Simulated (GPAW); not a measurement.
# Where the electrons go in ZnSe

ZnSe (space group F4̄3m, No. 216); a = 5.737 Å. Plotted is the PBE density from GPAW (a 450 eV cutoff and 6 × 6 × 6 k-points) minus the superposed densities of free spherical atoms, in a plane that holds the shortest Se–Zn distance. The geometry is the one relaxed with PBE. Red marks more electrons than in the free atoms, blue fewer; grey discs hide the 0.65 Å about each nucleus in or near the plane.

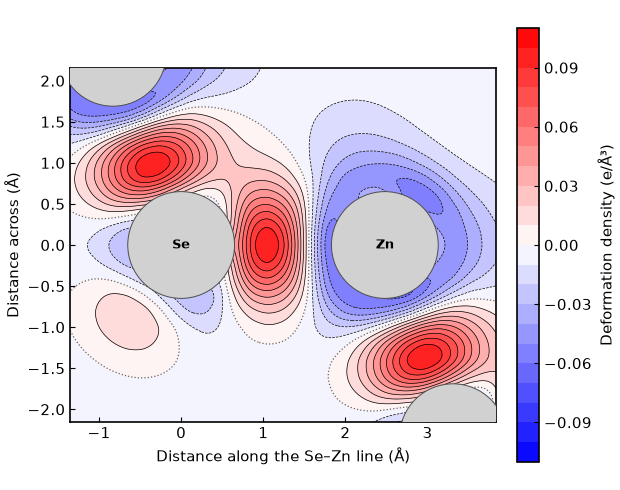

## Exercises

1. Does electron density gather or thin out halfway between Se and Zn?
2. How far apart are Se and Zn?
3. By how much does the density change from one colour step to the next?

## Answers

1. It gathers: the map stands at 0.089 e/Å³ there.
2. 2.48 Å, read along the horizontal axis.
3. By 0.01 e/Å³.

Such a ridge between two nuclei is what a covalent bond looks like: electrons are shared there. Counted over the region closer to an atom than to any other, the charges are Se −0.24 e and Zn +0.24 e (positive where electrons were lost). Charges counted in this way are much smaller than oxidation numbers. In the whole cell, more than half an ångström from the nuclei, the deformation density runs from −0.073 to 0.109 e/Å³.

Values given without a source come from calculations.

Cost of the run (GPAW, SCF and density, PBE, ZnSe, 2 atoms, k-mesh 6×6×6, cutoff 450 eV): 3.8 s of wall time on 4 MPI ranks of Arm Neoverse V2, shared host.
